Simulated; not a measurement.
Run report: Si₁₆O, molecular dynamics (part 1 of 3)

- system: Si₁₆O (defect cell, 17 atoms in the cell)
- method: DFT PBE, scalar-relativistic, plane waves, PAW, PAW set soft_1, spin-polarised

One setting was made poor on purpose. It belongs to a series of runs on one base structure; here: dynamics from the last frame of the run before.

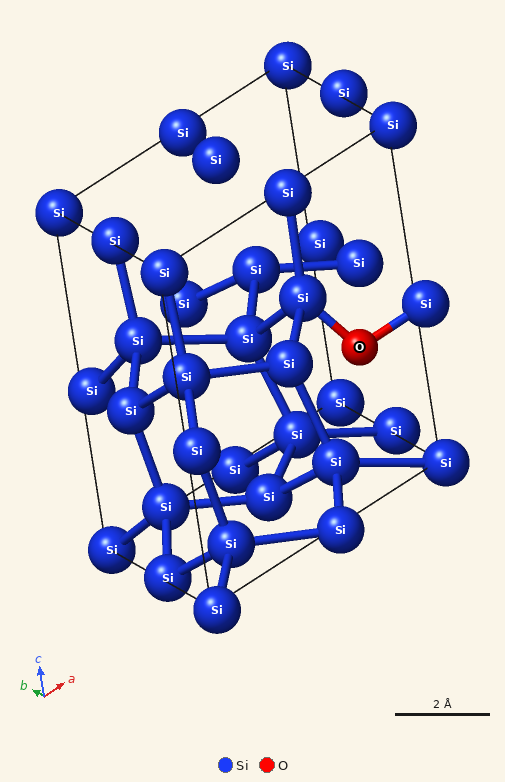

*The starting structure (ball-and-stick view of the cell of the calculation, seen slightly off an axis).*

### Input
```yaml
crystal:
  lattice:
    - [0.0, 5.43, 5.43]
    - [5.43, 0.0, 5.43]
    - [5.43, 5.43, 0.0]
  atoms:
    - { symbol: Si, position: [0.01890741, -0.00663049, -0.01479492] }
    - { symbol: Si, position: [0.16718519, 0.12907567, 0.09132019] }
    - { symbol: Si, position: [0.02745515, -0.03232193, 0.45704679] }
    - { symbol: Si, position: [0.08631732, 0.10982175, 0.62655661] }
    - { symbol: Si, position: [0.03485559, 0.49731193, -0.01638679] }
    - { symbol: Si, position: [0.12056294, 0.62612722, 0.13359548] }
    - { symbol: Si, position: [-0.00749136, 0.49970753, 0.49777173] }
    - { symbol: Si, position: [0.10962126, 0.61443854, 0.63370724] }
    - { symbol: Si, position: [0.54754721, -0.0366737, -0.00285443] }
    - { symbol: Si, position: [0.62555194, 0.10601508, 0.1377737] }
    - { symbol: Si, position: [0.46163569, 0.00266713, 0.52023003] }
    - { symbol: Si, position: [0.602731, 0.12395402, 0.63206192] }
    - { symbol: Si, position: [0.47299558, 0.46434777, 0.03682139] }
    - { symbol: Si, position: [0.66479316, 0.56586095, 0.12127446] }
    - { symbol: Si, position: [0.50475915, 0.50108621, 0.48744344] }
    - { symbol: Si, position: [0.6323765, 0.64137472, 0.61105032] }
    - { symbol: O, position: [0.78841224, 1.09810993, 0.40948378], spin: 1.0 }
magnetization:
  spin_polarized: true
basis:
  ecutwfc: 420.0
kpoints:
  mp_grid: { grid: [2, 2, 2] }
hamiltonian:
  xc: pbe
  pseudopotentials: { kind: paw, paw: { folder: soft_1 } }
scf:
  occupations: { method: fermi_dirac, width: 0.05 }
  lower_state_search: "off"
  convergence: { dr2_threshold: 0.01 }
  max_iter: 66
md:
  timestep: 1
  n_steps: 70
  ensemble: nvt_langevin
  temperature: 1680.0
  initial_velocities: maxwell_boltzmann
  seed: 135082
  friction: 0.005
```

Run on 1 thread of Arm Neoverse V2, 24 GiB of memory available, shared host.

Command:
```bash
dft run input.yaml --threads 1 --pin off --max-ram 3072MiB --backend cpu --events-out ev --progress --plain --runs-dir out
```

### The program's output
```
Warning: md: disabling space-group detection — thermal motion breaks the input geometry's symmetry, so no spatial operation reduces the k-mesh or symmetrises the density; time reversal is kept, so that k and −k are solved as one point where they differ and the mesh holds both, and exact exchange and, on two spinor components, a DFT+U term hold to it where the run has them: on two components no moment then forms, and a state that bears one, which a typed moment (crystal.atoms[].spin; refused beside efield: under a hybrid functional) reaches, can lie lower, under hf by electronvolts; crystal.symmetry.detect: false (a key that needs symmetry detection or time reversal refuses this as the deck is read) with time_reversal: false beside it drops time reversal too
Warning: scf.convergence.dr2_threshold = 1e-2 eV is looser than this run's default, which is 1e-7 eV or tighter. The error in the forces grows as the threshold's square root, so leave the key out unless less accurate forces are enough
Engine: dft, aarch64-unknown-linux-gnu
Pseudopotentials: kind: paw
Pseudopotential: Si, paw, valence charge 4, recommended cutoff 420 eV (normal), [file]
Pseudopotential: O, paw, valence charge 6, recommended cutoff 420 eV (normal), [file]
Functional definition: PBE
  parameter kappa = 0.804
  parameter beta = 0.06672455060314922
  exchange = pbe_x(kappa = kappa, mu = beta*pi^2/3)
  correlation = pbe_c(beta = beta)
Crystal: 17 atoms, lattice volume = 320.206 Å³
Basis set: ecut = 420 eV, 6231 PW (Γ), exchange–correlation on 108×108×108 points (8 copies of the dense FFT grid, shifted against one another)
Bands: 53, of which v1, the nominal top of the filled ones, is band 35 counted from 1 (34 counted from 0)
Symmetry: 1 space group operations
k-points: 8
Non-local potential: Si, projectors of the file, l = 0: 2, l = 1: 2, l = 2: 1
Non-local potential: O, projectors of the file, l = 0: 2, l = 1: 2, l = 2: 1
PAW form: soft (Blöchl's): semilocal exchange-correlation on the pseudo side does not see the compensation charge
PAW one-centre angular grid: Si, 110 points (default); XC on 64 Gauss nodes
PAW one-centre angular grid: O, 110 points (default); XC on 64 Gauss nodes
Initial density: superposition of atomic densities (chi_scale 0.1, normalization cell, long waves kept (reshape's long-wave potential 0.45 eV rms))
Starting moments: Σ|m| = 1 μB on 1 of 17 sites
Initial wavefunctions: pseudopotential atomic-orbital guess
Functional: x = pbe(κ = 0.804, μ = 0.2195149727645171), c = pbe(β = 0.06672455060314922)
SCF iter   1: F=—  HF=-10741.112899 eV  |F-HF|=—  |Δ(HF+E_count)|=         —  Δρ=4.11e-2 (↑4.11e-2 ↓2.79e-2)  dr2=2.39e1  dr2_m=3.41e-1  M=0.324 μB ∫|m|=0.551 μB  β_m=0.30  ethr=3.10e-3  ⟨swp⟩=10.0  Hψ=5169  notcnv=0  defer=38
preconditioner: auto → Kerker (q_TF=auto, 2.118 Å⁻¹)  [metal: Δε(μ)=0.080 eV  Ē_g=8.176 eV  σ=0.050 eV  W_gap=0.34  n_scr=58 (ndim 8)  ℏωp=17.2 eV  f_vac=0.000  D(μ)=3.18/eV (n_scr^D=14)]
spin=Collinear: Kerker preconditioning applied to the charge; magnetization (m = ρ↑ − ρ↓) channel mixes plain (no charge-response kernel on spin).
SCF iter   2: F=—  HF=-10738.647502 eV  |F-HF|=—  |Δ(HF+E_count)|=    2.47e0  Δρ=2.34e-2 (↑2.34e-2 ↓2.26e-2)  dr2=8.12e0  dr2_m=3.62e-1  M=0.009 μB ∫|m|=0.287 μB  β_m=0.30  ethr=3.10e-3  ⟨swp⟩=3.8  Hψ=1805  notcnv=0  defer=130
preconditioner: auto → Resta (q_TF=auto, 2.118 Å⁻¹)  ε∞=5.5  [insulator: Δε(μ)=0.295 eV  Ē_g=8.088 eV  σ=0.050 eV  W_gap=0.90  n_scr=58 (ndim 8)  ℏωp=17.1 eV  f_vac=0.000  D(μ)=0.45/eV (n_scr^D=0)  ε∞_Penn≈5.5]
spin=Collinear: Resta preconditioning applied to the charge; magnetization (m = ρ↑ − ρ↓) channel mixes plain (no charge-response kernel on spin).
SCF iter   3: F=—  HF=-10737.361726 eV  |F-HF|=—  |Δ(HF+E_count)|=    1.29e0  Δρ=1.50e-2 (↑1.44e-2 ↓1.50e-2)  dr2=2.85e0  dr2_m=2.27e-1  M=0.001 μB ∫|m|=0.208 μB  β_m=0.30  ethr=3.10e-3  ⟨swp⟩=3.8  Hψ=1417  notcnv=0  defer=137
SCF iter   4: F=—  HF=-10736.695857 eV  |F-HF|=—  |Δ(HF+E_count)|=   6.66e-1  Δρ=7.59e-3 (↑7.27e-3 ↓7.59e-3)  dr2=1.35e-1  dr2_m=1.38e-1  M=-0.001 μB ∫|m|=0.151 μB  β_m=0.30  ethr=3.10e-3  ⟨swp⟩=3.8  Hψ=1680  notcnv=0  defer=149
SCF iter   5: F=—  HF=-10736.719276 eV  |F-HF|=—  |Δ(HF+E_count)|=   2.34e-2  Δρ=5.66e-3 (↑5.13e-3 ↓5.66e-3)  dr2=2.92e-2  dr2_m=8.02e-2  M=-0.001 μB ∫|m|=0.117 μB  β_m=0.30  ethr=1.93e-4  ⟨swp⟩=3.1  Hψ=1454  notcnv=0  defer=147
SCF iter   6: F=—  HF=-10736.742315 eV  |F-HF|=—  |Δ(HF+E_count)|=   2.30e-2  Δρ=4.08e-3 (↑3.99e-3 ↓4.08e-3)  dr2=5.52e-3  dr2_m=4.68e-2  M=-0.001 μB ∫|m|=0.093 μB  β_m=0.30  ethr=4.17e-5  ⟨swp⟩=2.2  Hψ=1265  notcnv=0  defer=147
SCF iter   7: F=—  HF=-10736.752445 eV  |F-HF|=—  |Δ(HF+E_count)|=   1.01e-2  Δρ=3.07e-3 (↑3.07e-3 ↓3.03e-3)  dr2=2.80e-4  dr2_m=2.73e-2  M=-0.001 μB ∫|m|=0.073 μB  β_m=0.30  ethr=7.89e-6  ⟨swp⟩=4.0  Hψ=2403  notcnv=0
SCF iter   8: F=—  HF=-10736.757503 eV  |F-HF|=—  |Δ(HF+E_count)|=   5.06e-3  Δρ=2.34e-3 (↑2.34e-3 ↓2.33e-3)  dr2=1.05e-4  dr2_m=1.60e-2  M=-0.001 μB ∫|m|=0.058 μB  β_m=0.30  ethr=4.00e-7  ⟨swp⟩=3.4  Hψ=2036  notcnv=0
Mixer restart at iter 8: flushing history
spin-set hold released at iteration 8 (site moments contracting): the magnetisation degrees of freedom join the quasi-Newton model from the next iteration; the mixer history was flushed
iter 9 did not close the SCF: its close was put off for a magnetic moment that had not settled (scf_convergence_deferred on its scf_iter line)
SCF iter   9: F=-10736.763455 eV  HF=-10736.760330 eV  |F-HF|=3.12e-3  |Δ(HF+E_count)|=   2.83e-3  Δρ=1.79e-3 (↑1.79e-3 ↓1.79e-3)  dr2=5.84e-5  dr2_m=9.40e-3  M=-0.001 μB ∫|m|=0.047 μB  β_m=0.65  ethr=1.49e-7  ⟨swp⟩=3.0  Hψ=2026  notcnv=0
iter 10 did not close the SCF: its close was put off for a magnetic moment that had not settled (scf_convergence_deferred on its scf_iter line)
SCF iter  10: F=-10736.764404 eV  HF=-10736.764380 eV  |F-HF|=2.40e-5  |Δ(HF+E_count)|=   4.05e-3  Δρ=8.81e-5 (↑8.81e-5 ↓7.19e-5)  dr2=3.69e-6  dr2_m=1.81e-5  M=-0.000 μB ∫|m|=0.005 μB  β_m=0.82  ethr=8.35e-8  ⟨swp⟩=1.0  Hψ=3043  notcnv=0
iter 11 did not close the SCF: its close was put off for a magnetic moment that had not settled (scf_convergence_deferred on its scf_iter line)
SCF iter  11: F=-10736.764409 eV  HF=-10736.764410 eV  |F-HF|=5.86e-7  |Δ(HF+E_count)|=   2.98e-5  Δρ=4.04e-5 (↑1.62e-5 ↓4.04e-5)  dr2=3.55e-6  dr2_m=1.76e-6  M=-0.000 μB ∫|m|=0.002 μB  β_m=0.89  ethr=5.27e-9  ⟨swp⟩=1.0  Hψ=2481  notcnv=0
iter 12 did not close the SCF: its close was put off for a magnetic moment that had not settled (scf_convergence_deferred on its scf_iter line)
SCF iter  12: F=-10736.764408 eV  HF=-10736.764413 eV  |F-HF|=4.57e-6  |Δ(HF+E_count)|=   3.26e-6  Δρ=2.79e-5 (↑2.79e-5 ↓1.80e-5)  dr2=5.35e-6  dr2_m=1.16e-7  M=-0.000 μB ∫|m|=0.001 μB  β_m=0.71  ethr=5.07e-9  ⟨swp⟩=1.0  Hψ=2293  notcnv=0
iter 13 did not close the SCF: its close was put off for a magnetic moment that had not settled (scf_convergence_deferred on its scf_iter line)
SCF iter  13: F=-10736.764412 eV  HF=-10736.764412 eV  |F-HF|=2.12e-8  |Δ(HF+E_count)|=   9.73e-7  Δρ=1.44e-6 (↑1.37e-6 ↓1.44e-6)  dr2=1.61e-8  dr2_m=3.96e-9  M=-0.000 μB ∫|m|=0.000 μB  β_m=0.85  ethr=5.07e-9  ⟨swp⟩=1.0  Hψ=2154  notcnv=0
SCF iter  14: F=-10736.764412 eV  HF=-10736.764412 eV  |F-HF|=1.22e-10  |Δ(HF+E_count)|=   3.17e-8  Δρ=3.62e-7 (↑2.49e-7 ↓3.62e-7)  dr2=1.49e-9  dr2_m=6.72e-11  M=-0.000 μB ∫|m|=0.000 μB  ethr=2.30e-11  ⟨swp⟩=1.0  Hψ=2233  notcnv=0
WARN: the starting moments were not kept: the SCF closed with an absolute magnetisation of 2.7e-5 μB, where they sum to 1 μB in size (1 site). That is at most 0.1 of that sum. Measured as dr2_m measures the in/out step, that magnetisation stands 1.5e-11 eV from none, at or under the dr2_threshold of 1.0e-2 eV: it is no larger than a step whose dr2_m would equal this threshold. The system may hold no moment; this SCF shows only that its start led to no more than that. To try another start: raise the starting moments (crystal.atoms[].spin, magnetization.per_species, magnetization.initial_magnetization, or on a non-collinear deck that types none of these the spinor_matrix: blocks that start its atoms; where the total moment is fixed, keep their sum and leave initial_magnetization as it is; typed ones take the place of any that the run laid by itself, positive ones on a crystal's lanthanoids without a Hubbard term where scf.initial_density.shell_occupations: [] is typed) or, if the notice of its spin-set hold's release reads "site moments contracting" or "site moments show no strong build", lengthen the hold (scf.mixing.spin_hold: { on: { confirm: 4 } }). Each may lead to a state that holds a moment. A second SCF, from the converged charge density, with the starting moments and any scf.initial_density.shell_occupations laid on it anew, would have followed, and was not run: the deck does not ask for one (magnetization.retry_lost_moments is false, the default). To let it run, set magnetization.retry_lost_moments: true and run the deck again, where that key's refused combinations let it; where memory then withholds it, that run's warning says so.
SCF 1 converged in 14 iterations: F = -10736.764412 eV  dr2 = 1.49e-9
  greatest PAW one-centre occupation: 0.877 electrons in one spin orbital (limit 2), on the O atom at site 16 (counted from 0), in its partial waves of l = 0
md step     0: t =     0.00 fs  T =  1581.2 K  F+E_penalty+E_count = -10736.76441194 eV  E_kin = 3.474509 eV  (14 SCF iters)
Initial density: handed on by an earlier stage of this run
Starting moments: Σ|m| = 1 μB on 1 of 17 sites; this step starts from the density that it was given
Initial wavefunctions: those handed on with the density
iter 1 solved again at ethr=1.10e-5 eV; its pass at ethr=3.10e-3 eV (dr2=7.73e-3 eV) is discarded
SCF iter   1: F=—  HF=-10736.882792 eV  |F-HF|=—  |Δ(HF+E_count)|=         —  Δρ=1.15e-3 (↑1.05e-3 ↓1.15e-3)  dr2=9.10e-3  dr2_m=1.26e-3  M=0.000 μB ∫|m|=0.006 μB  β_m=0.30  ethr=1.10e-5  ⟨swp⟩=4.5  Hψ=4688  notcnv=0
[...]
preconditioner: auto → Resta (q_TF=auto, 2.118 Å⁻¹)  ε∞=5.4  [insulator: Δε(μ)=0.184 eV  Ē_g=8.117 eV  σ=0.050 eV  W_gap=0.72  n_scr=58 (ndim 8)  ℏωp=17.1 eV  f_vac=0.000  D(μ)=1.25/eV (n_scr^D=0)  ε∞_Penn≈5.4]
spin=Collinear: Resta preconditioning applied to the charge; magnetization (m = ρ↑ − ρ↓) channel mixes plain (no charge-response kernel on spin).
the starting moments were not kept: the SCF closed with an absolute magnetisation of 3.6e-6 μB, where they sum to 1 μB in size (1 site). That is at most 0.1 of that sum. Measured as dr2_m measures the in/out step, that magnetisation stands 1.1e-12 eV from none, at or under the dr2_threshold of 1.0e-2 eV: it is no larger than a step whose dr2_m would equal this threshold.
md step     1: t =     1.00 fs  T =  1671.2 K  F+E_penalty+E_count = -10736.88171603 eV  E_kin = 3.672248 eV  (7 SCF iters)
[... from here on the SCF iterations and repeated set-up lines of each step are left out, up to the last step ...]
md step     2: t =     2.00 fs  T =  1763.4 K  F+E_penalty+E_count = -10736.98596416 eV  E_kin = 3.875024 eV  (7 SCF iters)
md step     3: t =     3.00 fs  T =  1780.1 K  F+E_penalty+E_count = -10737.06740814 eV  E_kin = 3.911607 eV  (7 SCF iters)
md step     4: t =     4.00 fs  T =  1816.6 K  F+E_penalty+E_count = -10737.11755938 eV  E_kin = 3.991895 eV  (7 SCF iters)
md step     5: t =     5.00 fs  T =  1874.4 K  F+E_penalty+E_count = -10737.13046720 eV  E_kin = 4.118896 eV  (7 SCF iters)
md step     6: t =     6.00 fs  T =  1764.7 K  F+E_penalty+E_count = -10737.10284875 eV  E_kin = 3.877753 eV  (7 SCF iters)
md step     7: t =     7.00 fs  T =  1809.5 K  F+E_penalty+E_count = -10737.03872698 eV  E_kin = 3.976268 eV  (7 SCF iters)
md step     8: t =     8.00 fs  T =  1695.2 K  F+E_penalty+E_count = -10736.94278442 eV  E_kin = 3.725152 eV  (7 SCF iters)
md step     9: t =     9.00 fs  T =  1602.8 K  F+E_penalty+E_count = -10736.83404568 eV  E_kin = 3.522015 eV  (7 SCF iters)
md step    10: t =    10.00 fs  T =  1555.5 K  F+E_penalty+E_count = -10736.73033419 eV  E_kin = 3.418076 eV  (7 SCF iters)
md step    11: t =    11.00 fs  T =  1520.5 K  F+E_penalty+E_count = -10736.65395220 eV  E_kin = 3.341073 eV  (7 SCF iters)
md step    12: t =    12.00 fs  T =  1543.1 K  F+E_penalty+E_count = -10736.60726467 eV  E_kin = 3.390828 eV  (7 SCF iters)
md step    13: t =    13.00 fs  T =  1444.4 K  F+E_penalty+E_count = -10736.57375576 eV  E_kin = 3.173851 eV  (7 SCF iters)
md step    14: t =    14.00 fs  T =  1452.4 K  F+E_penalty+E_count = -10736.54677592 eV  E_kin = 3.191612 eV  (7 SCF iters)
md step    15: t =    15.00 fs  T =  1412.1 K  F+E_penalty+E_count = -10736.51749994 eV  E_kin = 3.103010 eV  (7 SCF iters)
md step    16: t =    16.00 fs  T =  1404.7 K  F+E_penalty+E_count = -10736.47523837 eV  E_kin = 3.086613 eV  (7 SCF iters)
md step    17: t =    17.00 fs  T =  1392.6 K  F+E_penalty+E_count = -10736.41528814 eV  E_kin = 3.060017 eV  (7 SCF iters)
md step    18: t =    18.00 fs  T =  1351.1 K  F+E_penalty+E_count = -10736.34338378 eV  E_kin = 2.968951 eV  (7 SCF iters)
md step    19: t =    19.00 fs  T =  1351.1 K  F+E_penalty+E_count = -10736.25828335 eV  E_kin = 2.968921 eV  (7 SCF iters)
md step    20: t =    20.00 fs  T =  1299.8 K  F+E_penalty+E_count = -10736.15149215 eV  E_kin = 2.856207 eV  (7 SCF iters)
md step    21: t =    21.00 fs  T =  1229.4 K  F+E_penalty+E_count = -10736.03344857 eV  E_kin = 2.701574 eV  (7 SCF iters)
md step    22: t =    22.00 fs  T =  1161.7 K  F+E_penalty+E_count = -10735.91619492 eV  E_kin = 2.552649 eV  (7 SCF iters)
md step    23: t =    23.00 fs  T =  1196.0 K  F+E_penalty+E_count = -10735.79705500 eV  E_kin = 2.628153 eV  (7 SCF iters)
md step    24: t =    24.00 fs  T =  1171.3 K  F+E_penalty+E_count = -10735.67924048 eV  E_kin = 2.573800 eV  (7 SCF iters)
md step    25: t =    25.00 fs  T =  1153.4 K  F+E_penalty+E_count = -10735.57301994 eV  E_kin = 2.534408 eV  (7 SCF iters)
md step    26: t =    26.00 fs  T =  1130.4 K  F+E_penalty+E_count = -10735.48062238 eV  E_kin = 2.484063 eV  (7 SCF iters)
md step    27: t =    27.00 fs  T =  1137.9 K  F+E_penalty+E_count = -10735.39459938 eV  E_kin = 2.500419 eV  (7 SCF iters)
md step    28: t =    28.00 fs  T =  1066.7 K  F+E_penalty+E_count = -10735.31884212 eV  E_kin = 2.344037 eV  (7 SCF iters)
md step    29: t =    29.00 fs  T =  1053.9 K  F+E_penalty+E_count = -10735.26013793 eV  E_kin = 2.315796 eV  (7 SCF iters)
md step    30: t =    30.00 fs  T =  1005.9 K  F+E_penalty+E_count = -10735.22051909 eV  E_kin = 2.210484 eV  (7 SCF iters)
md step    31: t =    31.00 fs  T =   981.0 K  F+E_penalty+E_count = -10735.20443048 eV  E_kin = 2.155602 eV  (7 SCF iters)
md step    32: t =    32.00 fs  T =   992.8 K  F+E_penalty+E_count = -10735.21264003 eV  E_kin = 2.181625 eV  (7 SCF iters)
md step    33: t =    33.00 fs  T =  1016.0 K  F+E_penalty+E_count = -10735.24807568 eV  E_kin = 2.232638 eV  (7 SCF iters)
md step    34: t =    34.00 fs  T =  1046.2 K  F+E_penalty+E_count = -10735.31732648 eV  E_kin = 2.298887 eV  (7 SCF iters)
md step    35: t =    35.00 fs  T =  1049.0 K  F+E_penalty+E_count = -10735.42006695 eV  E_kin = 2.305047 eV  (7 SCF iters)
md step    36: t =    36.00 fs  T =  1098.6 K  F+E_penalty+E_count = -10735.54414079 eV  E_kin = 2.413987 eV  (7 SCF iters)
md step    37: t =    37.00 fs  T =  1146.9 K  F+E_penalty+E_count = -10735.68848029 eV  E_kin = 2.520323 eV  (7 SCF iters)
md step    38: t =    38.00 fs  T =  1273.3 K  F+E_penalty+E_count = -10735.85078953 eV  E_kin = 2.798054 eV  (7 SCF iters)
md step    39: t =    39.00 fs  T =  1414.1 K  F+E_penalty+E_count = -10736.02312880 eV  E_kin = 3.107359 eV  (7 SCF iters)
md step    40: t =    40.00 fs  T =  1544.1 K  F+E_penalty+E_count = -10736.20801518 eV  E_kin = 3.393052 eV  (7 SCF iters)
md step    41: t =    41.00 fs  T =  1644.9 K  F+E_penalty+E_count = -10736.40264044 eV  E_kin = 3.614497 eV  (7 SCF iters)
md step    42: t =    42.00 fs  T =  1701.1 K  F+E_penalty+E_count = -10736.59448274 eV  E_kin = 3.738041 eV  (7 SCF iters)
md step    43: t =    43.00 fs  T =  1770.4 K  F+E_penalty+E_count = -10736.77259709 eV  E_kin = 3.890218 eV  (7 SCF iters)
md step    44: t =    44.00 fs  T =  1880.0 K  F+E_penalty+E_count = -10736.93636128 eV  E_kin = 4.131174 eV  (7 SCF iters)
preconditi
[...]
iter 4 did not close the SCF: its close was put off for a magnetic moment that had not settled (scf_convergence_deferred on its scf_iter line)
SCF iter   4: F=-10734.948652 eV  HF=-10734.948652 eV  |F-HF|=2.13e-8  |Δ(HF+E_count)|=   5.35e-5  Δρ=4.85e-5 (↑4.85e-5 ↓3.93e-5)  dr2=1.24e-5  dr2_m=3.08e-6  M=-0.000 μB ∫|m|=0.000 μB  β_m=0.69  ethr=2.58e-7  ⟨swp⟩=1.1  Hψ=2239  notcnv=0
iter 5 did not close the SCF: its close was put off for a magnetic moment that had not settled (scf_convergence_deferred on its scf_iter line)
SCF iter   5: F=-10734.948655 eV  HF=-10734.948655 eV  |F-HF|=2.48e-7  |Δ(HF+E_count)|=   2.70e-6  Δρ=8.50e-6 (↑8.50e-6 ↓7.71e-6)  dr2=9.67e-7  dr2_m=8.36e-9  M=-0.000 μB ∫|m|=0.000 μB  β_m=0.83  ethr=1.77e-8  ⟨swp⟩=1.0  Hψ=2299  notcnv=0
iter 6 did not close the SCF: its close was put off for a magnetic moment that had not settled (scf_convergence_deferred on its scf_iter line)
SCF iter   6: F=-10734.948655 eV  HF=-10734.948655 eV  |F-HF|=2.67e-8  |Δ(HF+E_count)|=   3.88e-7  Δρ=2.31e-6 (↑2.31e-6 ↓2.26e-6)  dr2=9.56e-8  dr2_m=3.00e-9  M=-0.000 μB ∫|m|=0.000 μB  β_m=0.91  ethr=1.38e-9  ⟨swp⟩=1.0  Hψ=2180  notcnv=0
iter 7 did not close the SCF: its close was put off for a magnetic moment that had not settled (scf_convergence_deferred on its scf_iter line)
SCF iter   7: F=-10734.948655 eV  HF=-10734.948655 eV  |F-HF|=1.43e-9  |Δ(HF+E_count)|=   5.35e-8  Δρ=5.02e-7 (↑4.95e-7 ↓5.02e-7)  dr2=5.87e-9  dr2_m=8.84e-11  M=0.000 μB ∫|m|=0.000 μB  β_m=0.96  ethr=1.37e-10  ⟨swp⟩=1.0  Hψ=2157  notcnv=0
SCF iter   8: F=-10734.948655 eV  HF=-10734.948655 eV  |F-HF|=8.73e-11  |Δ(HF+E_count)|=   3.57e-9  Δρ=1.18e-7 (↑1.15e-7 ↓1.18e-7)  dr2=2.87e-10  dr2_m=1.22e-12  M=0.000 μB ∫|m|=0.000 μB  ethr=8.39e-12  ⟨swp⟩=1.0  Hψ=2266  notcnv=0
the starting moments were not kept: the SCF closed with an absolute magnetisation of 1.3e-6 μB, where they sum to 1 μB in size (1 site). That is at most 0.1 of that sum. Measured as dr2_m measures the in/out step, that magnetisation stands 8.3e-14 eV from none, at or under the dr2_threshold of 1.0e-2 eV: it is no larger than a step whose dr2_m would equal this threshold.
SCF 71 converged in 8 iterations: F = -10734.948655 eV  dr2 = 2.87e-10
md step    70: t =    70.00 fs  T =   990.8 K  F+E_penalty+E_count = -10734.94865501 eV  E_kin = 2.177148 eV  (8 SCF iters)
```

Cost: the PBE dynamics run behind this (17 atoms in its input) needed 20 min of wall time on one thread of Arm Neoverse V2. The machine was shared, and the program was a development build.
